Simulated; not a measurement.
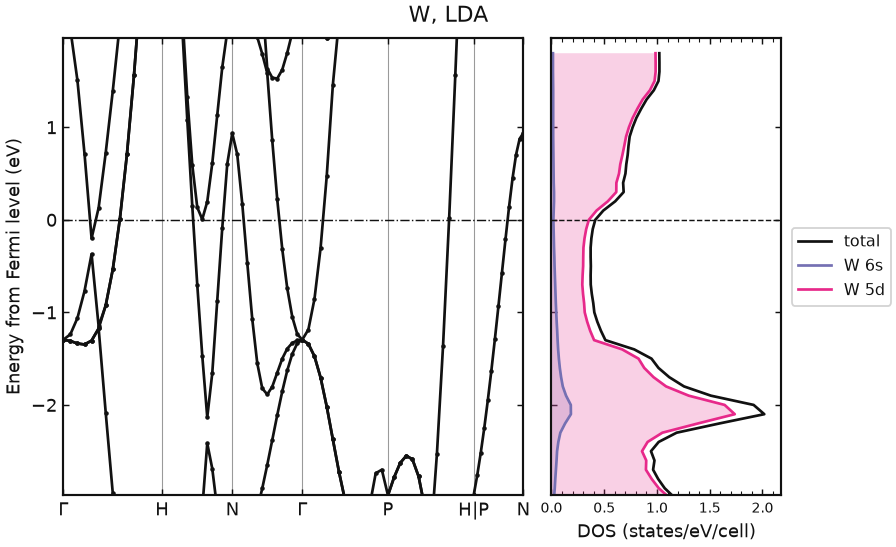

The picture comes from a calculation with the program.

Band structure and density of states. Energies are counted from the Fermi level. The partial curves are projected on Löwdin-orthogonalised atomic shells.

Which Bravais lattice do the labels of the path belong to?

A body-centred cubic lattice: the path Γ–H–N–Γ–P–H|P–N runs through the special points of its Brillouin zone.

This input was run:

```
crystal:
  lattice:
    - [-1.5678398631, 1.5678398631, 1.5678398631]
    - [1.5678398631, -1.5678398631, 1.5678398631]
    - [1.5678398631, 1.5678398631, -1.5678398631]
  atoms:
    - { symbol: W, position: [0.0, 0.0, 0.0] }
basis:
  ecutwfc: 600
  ecutrho_ratio: 5
kpoints:
  mp_grid: { grid: [18, 18, 18] }
  band_path:
    path:
      - [[0.0, 0.0, 0.0], [0.5, -0.5, 0.5], [0.0, 0.0, 0.5], [0.0, 0.0, 0.0], [0.25, 0.25, 0.25], [0.5, -0.5, 0.5]]
      - [[0.25, 0.25, 0.25], [0.0, 0.0, 0.5]]
    npoints: 14
hamiltonian:
  xc: lda
scf:
  occupations: { method: gaussian, width: 0.05 }
output:
  forces: true
  stress: true
  eigenvalues: true
  populations: true
  dos: { projected: true, de: 0.02, nscf_kmesh: { grid: [27, 27, 27] } }
  bader: true
```

Metal, semiconductor or insulator?

A metal: 3 bands cross the Fermi level along this path.

Spin-orbit coupling is left out, which matters for W.

Time and hardware: the LDA single point behind this took 10 s of wall time on 4 threads (processor not recorded). The program was a development build.
